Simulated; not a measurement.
# Molecular dynamics of SnSbNH4O (part 2 of 2)

The same run, continued: SnSbNH4O; RKS r2SCAN-d3bjatm/def2-SVP. The geometry comes from this level: PBE0-D4/def2-TZVP.

Geometry of the input (Å):
```
N  -1.0261  -0.0710  -0.6796
Sn 0.5858  0.9664  0.0475
O  1.2416  -0.8278  0.5996
Sb -0.2967  -1.8916  -0.0508
H  -1.1882  -0.0121  -1.6789
H  0.2332  1.9377  1.4040
H  1.5937  1.7354  -1.0990
H  -1.1433  -1.8369  1.4572
```

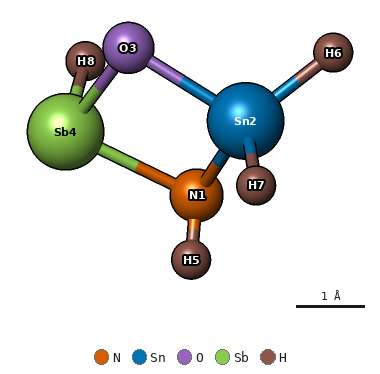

*The geometry at step 29 of the log (ball-and-stick view, seen at a tilt; atoms are numbered from 1 in the order of the input).*

**Trajectory as extended XYZ, continued**
```
8
Properties=species:S:1:pos:R:3:forces:R:3 step=8 time_fs=8.0 energy=-15970.26523 temperature=393.0
N    -1.0462   -0.0165   -0.6383   -0.8802  -0.3626  -2.3166
Sn    0.5876    0.9736    0.0416    0.6648   1.0762   0.4964
O     1.2307   -0.8262    0.6598    0.3689  -0.0678   0.1568
Sb   -0.2948   -1.9046   -0.0561   -0.3499  -0.2125  -0.1486
H    -1.1380    0.0645   -1.7149    0.0875  -0.2192   2.0277
H     0.3365    1.9923    1.4586    0.1180  -0.2685  -0.5569
H     1.5102    1.6351   -1.2822   -0.0452   0.0131   0.3456
H    -1.2014   -1.9343    1.4322    0.0361   0.0412  -0.0044
8
Properties=species:S:1:pos:R:3:forces:R:3 step=10 time_fs=10.0 energy=-15970.29804 temperature=427.2
N    -1.0565   -0.0045   -0.6377   -0.3026  -0.8055   1.5649
Sn    0.5885    0.9764    0.0406    0.6382   0.4646   0.0713
O     1.2311   -0.8262    0.6764    0.1775  -0.0668   0.0210
Sb   -0.2945   -1.9082   -0.0578   -0.5318   0.1068   0.2462
H    -1.1255    0.0711   -1.6204   -0.2968   0.0493  -1.8022
H     0.3768    1.9707    1.4083    0.0103   0.1453   0.0163
H     1.4843    1.6107   -1.3005    0.0415   0.0603   0.2482
H    -1.2302   -1.9551    1.4549    0.2638   0.0460  -0.3658
8
Properties=species:S:1:pos:R:3:forces:R:3 step=12 time_fs=12.0 energy=-15970.18486 temperature=294.8
N    -1.0677    0.0053   -0.6330   -0.0757  -1.0208   3.1510
Sn    0.5895    0.9793    0.0396    0.6026  -0.2350  -0.4157
O     1.2320   -0.8264    0.6930   -0.0086  -0.0528  -0.1111
Sb   -0.2943   -1.9118   -0.0594   -0.5747   0.3474   0.4530
H    -1.1237    0.0793   -1.5910   -0.3865   0.1517  -3.3140
H     0.4175    1.9548    1.3589   -0.0945   0.6329   0.6886
H     1.4602    1.5887   -1.3095    0.1601   0.1228   0.0860
H    -1.2493   -1.9741    1.4640    0.3772   0.0539  -0.5376
8
Properties=species:S:1:pos:R:3:forces:R:3 step=15 time_fs=15.0 energy=-15970.18232 temperature=290.9
N    -1.0853    0.0151   -0.6153   -0.4866  -0.6603  -2.2845
Sn    0.5915    0.9836    0.0379    0.5531  -0.6309  -0.3978
O     1.2330   -0.8268    0.7173   -0.2543   0.0148  -0.2772
Sb   -0.2945   -1.9169   -0.0616   -0.3447   0.5387   0.3507
H    -1.1428    0.0967   -1.7059    0.0572  -0.2575   2.2787
H     0.4717    1.9781    1.3363   -0.1220   0.7376   0.8283
H     1.4367    1.5651   -1.3186    0.3008   0.1962  -0.1041
H    -1.2514   -1.9988    1.4402    0.2964   0.0615  -0.3941
8
Properties=species:S:1:pos:R:3:forces:R:3 step=17 time_fs=17.0 energy=-15970.20363 temperature=318.2
N    -1.0985    0.0192   -0.6091   -0.3633  -0.6640  -2.3381
Sn    0.5931    0.9862    0.0366    0.4511  -0.3595   0.1742
O     1.2331   -0.8271    0.7328   -0.3983   0.0903  -0.3772
Sb   -0.2947   -1.9202   -0.0629   -0.0841   0.6739   0.0422
H    -1.1555    0.0983   -1.7065    0.0889  -0.2429   2.4357
H     0.5020    2.0286    1.3604   -0.0816   0.2604   0.2157
H     1.4346    1.5583   -1.3285    0.2944   0.1881  -0.0932
H    -1.2382   -2.0124    1.4047    0.0928   0.0536  -0.0593
8
Properties=species:S:1:pos:R:3:forces:R:3 step=19 time_fs=19.0 energy=-15970.28082 temperature=405.3
N    -1.1127    0.0214   -0.6088    0.1174  -0.8674   0.6801
Sn    0.5948    0.9887    0.0354    0.3437  -0.0382   0.6646
O     1.2322   -0.8272    0.7473   -0.5222   0.1708  -0.4730
Sb   -0.2949   -1.9232   -0.0642    0.1942   0.8391  -0.3504
H    -1.1654    0.0912   -1.6211   -0.1070  -0.0090  -0.5056
H     0.5292    2.0890    1.3929   -0.0606  -0.2540  -0.4086
H     1.4436    1.5586   -1.3417    0.2046   0.1275   0.0254
H    -1.2215   -2.0239    1.3671   -0.1701   0.0312   0.3674
8
Properties=species:S:1:pos:R:3:forces:R:3 step=21 time_fs=21.0 energy=-15970.10215 temperature=197.8
N    -1.1266    0.0213   -0.6063    0.5830  -1.0539   4.0358
Sn    0.5966    0.9912    0.0343    0.3032   0.1440   0.8363
O     1.2300   -0.8268    0.7608   -0.6200   0.2361  -0.5586
Sb   -0.2951   -1.9260   -0.0656    0.3954   0.9668  -0.6086
H    -1.1795    0.0839   -1.5589   -0.3163   0.2313  -3.7942
H     0.5540    2.1403    1.4104   -0.0706  -0.5717  -0.7559
H     1.4603    1.5637   -1.3539    0.0819   0.0407   0.1817
H    -1.2112   -2.0343    1.3432   -0.3566   0.0068   0.6635
8
Properties=species:S:1:pos:R:3:forces:R:3 step=23 time_fs=23.0 energy=-15970.21490 temperature=324.2
N    -1.1390    0.0183   -0.5943    0.3812  -0.7241   0.2891
Sn    0.5985    0.9937    0.0335    0.3546   0.1546   0.7335
O     1.2263   -0.8259    0.7729   -0.6822   0.2709  -0.6266
Sb   -0.2952   -1.9284   -0.0672    0.4227   0.9906  -0.5055
H    -1.2043    0.0839   -1.6188   -0.0331  -0.0016   0.0030
H     0.5761    2.1704    1.3998   -0.0995  -0.6505  -0.7968
H     1.4802    1.5704   -1.3592   -0.0160  -0.0367   0.2947
H    -1.2140   -2.0444    1.3438   -0.3278  -0.0032   0.6086
8
Properties=species:S:1:pos:R:3:forces:R:3 step=25 time_fs=25.0 energy=-15970.13769 temperature=238.3
N    -1.1504    0.0134   -0.5811    0.1958  -0.4528  -2.2202
Sn    0.6005    0.9963    0.0330    0.3587  -0.0625   0.4430
O     1.2210   -0.8243    0.7835   -0.7168   0.2804  -0.6837
Sb   -0.2952   -1.9306   -0.0689    0.2487   0.9757  -0.0833
H    -1.2306    0.0843   -1.6847    0.2164  -0.1625   2.5475
H     0.5944    2.1761    1.3593   -0.1352  -0.4931  -0.5529
H     1.4997    1.5758   -1.3535   -0.0645  -0.0895   0.3101
H    -1.2288   -2.0546    1.3670   -0.1031   0.0044   0.2394
8
Properties=species:S:1:pos:R:3:forces:R:3 step=27 time_fs=27.0 energy=-15970.19724 temperature=311.4
N    -1.1612    0.0071   -0.5736    0.3782  -0.3739  -1.7915
Sn    0.6027    0.9988    0.0326    0.2196  -0.5668   0.0156
O     1.2140   -0.8221    0.7925   -0.7248   0.2738  -0.7304
Sb   -0.2950   -1.9324   -0.0707   -0.0080   0.9923   0.4090
H    -1.2493    0.0788   -1.6599    0.1952  -0.1389   2.1151
H     0.6075    2.1635    1.2982   -0.1677  -0.0897  -0.0371
H     1.5169    1.5778   -1.3362   -0.0536  -0.1097   0.2092
H    -1.2476   -2.0646    1.3992    0.1611   0.0129  -0.1899
8
Properties=species:S:1:pos:R:3:forces:R:3 step=29 time_fs=29.0 energy=-15970.21175 temperature=323.0
N    -1.1709   -0.0002   -0.5704    0.9685  -0.5218   1.7196
Sn    0.6049    1.0012    0.0322   -0.0335  -1.2519  -0.4482
O     1.2052   -0.8192    0.7998   -0.7026   0.2609  -0.7558
Sb   -0.2949   -1.9340   -0.0723   -0.2183   1.0359   0.7578
H    -1.2614    0.0685   -1.5618   -0.1709   0.1002  -1.4284
H     0.6143    2.1479    1.2359   -0.1927   0.4623   0.6136
H     1.5323    1.5757   -1.3111    0.0114  -0.0978   0.0208
H    -1.2604   -2.0742    1.4246    0.3381   0.0123  -0.4794
8
Properties=species:S:1:pos:R:3:forces:R:3 step=31 time_fs=31.0 energy=-15970.08886 temperature=182.2
N    -1.1780   -0.0090   -0.5625    1.3442  -0.5660   3.6929
Sn    0.6071    1.0032    0.0317   -0.2554  -1.6963  -0.6470
O     1.1946   -0.8156    0.8052   -0.6423   0.2472  -0.7406
Sb   -0.2948   -1.9352   -0.0737   -0.2823   1.0248   0.8679
H    -1.2801    0.0621   -1.5167   -0.4311   0.2538  -3.4337
H     0.6137    2.1494    1.1964   -0.2123   0.7971   0.9920
H     1.5481    1.5699   -1.2851    0.1013  -0.0641  -0.1754
H    -1.2606   -2.0834    1.4321    0.3779   0.0036  -0.5562
8
Properties=species:S:1:pos:R:3:forces:R:3 step=33 time_fs=33.0 energy=-15970.22379 temperature=342.5
N    -1.1816   -0.0193   -0.5459    0.7415  -0.0863  -0.5377
Sn    0.6093    1.0046    0.0309   -0.3482  -1.5167  -0.3486
O     1.1826   -0.8115    0.8089   -0.5392   0.2329  -0.6760
Sb   -0.2949   -1.9361   -0.0749   -0.1605   0.9142   0.7255
H    -1.3129    0.0638   -1.5838    0.0943  -0.0694   0.7660
H     0.6050    2.1801    1.1933   -0.2199   0.5713   0.7621
H     1.5678    1.5616   -1.2656    0.1588  -0.0323  -0.2812
H    -1.2467   -2.0924    1.4189    0.2732  -0.0137  -0.4100
8
Properties=species:S:1:pos:R:3:forces:R:3 step=35 time_fs=35.0 energy=-15970.15308 temperature=264.0
N    -1.1831   -0.0298   -0.5301    0.3288   0.2405  -2.4615
Sn    0.6113    1.0055    0.0301   -0.3888  -0.9302   0.1753
O     1.1692   -0.8067    0.8109   -0.4051   0.2175  -0.5790
Sb   -0.2949   -1.9367   -0.0758    0.0668   0.7941   0.3676
H    -1.3429    0.0634   -1.6296    0.4179  -0.2339   2.6467
H     0.5879    2.2318    1.2184   -0.1970  -0.0130   0.1659
H     1.5934    1.5520   -1.2565    0.1287  -0.0300  -0.2475
H    -1.2226   -2.1021    1.3905    0.0488  -0.0450  -0.0677
8
Properties=species:S:1:pos:R:3:forces:R:3 step=38 time_fs=38.0 energy=-15970.24546 temperature=372.2
N    -1.1834   -0.0445   -0.5178    0.7955   0.1893   0.0383
Sn    0.6141    1.0065    0.0289   -0.4774  -0.2057   0.6252
O     1.1473   -0.7987    0.8115   -0.1631   0.1697  -0.4077
Sb   -0.2950   -1.9371   -0.0770    0.3727   0.7207  -0.2500
H    -1.3610    0.0478   -1.5274   -0.0366   0.0083   0.0121
H     0.5488    2.3027    1.2621   -0.1106  -0.6917  -0.5290
H     1.6396    1.5350   -1.2585   -0.0515  -0.0752  -0.0286
H    -1.1862   -2.1204    1.3483   -0.3290  -0.1154   0.5397
8
Properties=species:S:1:pos:R:3:forces:R:3 step=40 time_fs=40.0 energy=-15970.09557 temperature=201.8
N    -1.1811   -0.0536   -0.5105    1.6219  -0.0766   3.6793
Sn    0.6158    1.0070    0.0284   -0.5340  -0.0104   0.6020
O     1.1320   -0.7927    0.8106    0.0110   0.1070  -0.2812
Sb   -0.2949   -1.9371   -0.0779    0.3854   0.6544  -0.3683
H    -1.3724    0.0363   -1.4429   -0.8617   0.3827  -3.7241
H     0.5168    2.3208    1.2698   -0.0502  -0.8190  -0.6739
H     1.6691    1.5203   -1.2626   -0.1764  -0.1029   0.1155
H    -1.1753   -2.1378    1.3422   -0.3960  -0.1351   0.6506
8
Properties=species:S:1:pos:R:3:forces:R:3 step=42 time_fs=42.0 energy=-15970.25323 temperature=384.8
N    -1.1746   -0.0627   -0.4947    0.7658   0.3956   0.3525
Sn    0.6173    1.0075    0.0281   -0.5304  -0.0315   0.3707
O     1.1168   -0.7865    0.8090    0.1913   0.0115  -0.1362
Sb   -0.2946   -1.9369   -0.0789    0.2487   0.4438  -0.1289
H    -1.4121    0.0372   -1.4780   -0.1780   0.0650  -0.4762
H     0.4827    2.3081    1.2523   -0.0119  -0.6794  -0.5642
H     1.6921    1.5016   -1.2624   -0.2390  -0.1027   0.1887
H    -1.1790   -2.1603    1.3601   -0.2466  -0.1024   0.3936
8
Properties=species:S:1:pos:R:3:forces:R:3 step=44 time_fs=44.0 energy=-15970.19116 temperature=319.8
N    -1.1660   -0.0709   -0.4775   -0.2669   0.8559  -2.5766
Sn    0.6187    1.0079    0.0278   -0.5298  -0.3101  -0.0279
O     1.1020   -0.7803    0.8070    0.3694  -0.1050   0.0163
Sb   -0.2943   -1.9366   -0.0799    0.0264   0.1822   0.2773
H    -1.4590    0.0409   -1.5355    0.6370  -0.2483   2.3771
H     0.4480    2.2699    1.2136   -0.0159  -0.2683  -0.1961
H     1.7061    1.4791   -1.2553   -0.2225  -0.0719   0.1660
H    -1.1920   -2.1867    1.3927    0.0023  -0.0345  -0.0360
8
Properties=species:S:1:pos:R:3:forces:R:3 step=46 time_fs=46.0 energy=-15970.18313 temperature=310.7
N    -1.1580   -0.0768   -0.4669   -0.4219   0.9246  -2.5406
Sn    0.6199    1.0083    0.0276   -0.5910  -0.8368  -0.5111
O     1.0880   -0.7743    0.8052    0.5452  -0.2283   0.1612
Sb   -0.2940   -1.9362   -0.0809   -0.1947   0.0067   0.6301
H    -1.4835    0.0359   -1.5091    0.6572  -0.2343   2.2333
H     0.4124    2.2219    1.1679   -0.0747   0.3516   0.3700
H     1.7119    1.4538   -1.2419   -0.1314  -0.0148   0.0522
H    -1.2050   -2.2145    1.4243    0.2113   0.0312  -0.3951
8
Properties=species:S:1:pos:R:3:forces:R:3 step=48 time_fs=48.0 energy=-15970.20239 temperature=327.4
N    -1.1509   -0.0802   -0.4628    0.6157   0.5691   0.4867
Sn    0.6209    1.0084    0.0272   -0.7251  -1.2951  -0.8226
O     1.0753   -0.7688    0.8036    0.7142  -0.3418   0.2939
Sb   -0.2938   -1.9358   -0.0817   -0.3459  -0.0616   0.8095
H    -1.4855    0.0228   -1.4043   -0.4317   0.1380  -0.9178
H     0.3738    2.1870    1.1359   -0.1446   0.8574   0.8259
H     1.7128    1.4278   -1.2266    0.0037   0.0584  -0.1059
H    -1.2102   -2.2412    1.4412    0.3138   0.0755  -0.5696
8
Properties=species:S:1:pos:R:3:forces:R:3 step=50 time_fs=50.0 energy=-15970.07890 temperature=189.1
N    -1.1420   -0.0820   -0.4572    1.6323   0.2602   2.9238
Sn    0.6216    1.0081    0.0265   -0.9022  -1.1961  -0.6615
O     1.0642   -0.7641    0.8028    0.8600  -0.4277   0.4207
Sb   -0.2936   -1.9354   -0.0822   -0.3540  -0.1318   0.7525
H    -1.5054    0.0150   -1.3353   -1.5414   0.4553  -3.4311
H     0.3297    2.1834    1.1342   -0.1098   0.8151   0.7553
H     1.7138    1.4040   -1.2153    0.1244   0.1310  -0.2248
H    -1.2037   -2.2653    1.4369    0.2907   0.0941  -0.5350
```

**Summary**

```json
{"quantity": "outcome", "value": "finished"}
{"quantity": "mean temperature over the second half", "value": "292 K"}
{"quantity": "trajectory", "value": "50 steps, 50 fs"}
{"quantity": "ensemble", "value": "nvt_nose_hoover"}
{"quantity": "temperature in the input", "value": "500 K"}
{"quantity": "time step", "value": "1 fs"}
{"quantity": "potential energy (last step)", "value": "−15970.0789 eV"}
{"quantity": "mean-field energy (last step)", "value": "−15970.0227 eV"}
{"quantity": "dispersion energy (last step)", "value": "−0.0562 eV"}
{"quantity": "SCF solution under orbital rotations (last step)", "value": "stable"}
{"quantity": "largest force (length of the vector) (last step)", "value": "3.789 eV/Å"}
{"quantity": "dipole moment (last step)", "value": "2.61 D"}
{"quantity": "wall time", "value": "2 min (CPU time 7.8 min)"}
{"quantity": "peak memory", "value": "0.18 GiB"}
```

**Remarks**

So short a trajectory is not equilibrated. The mean temperature stays far from the 500 K of the thermostat over the second half: the run isn't equilibrated.

Hardware: 4 threads of Arm Neoverse V1. The host was shared, and the program was a development build.
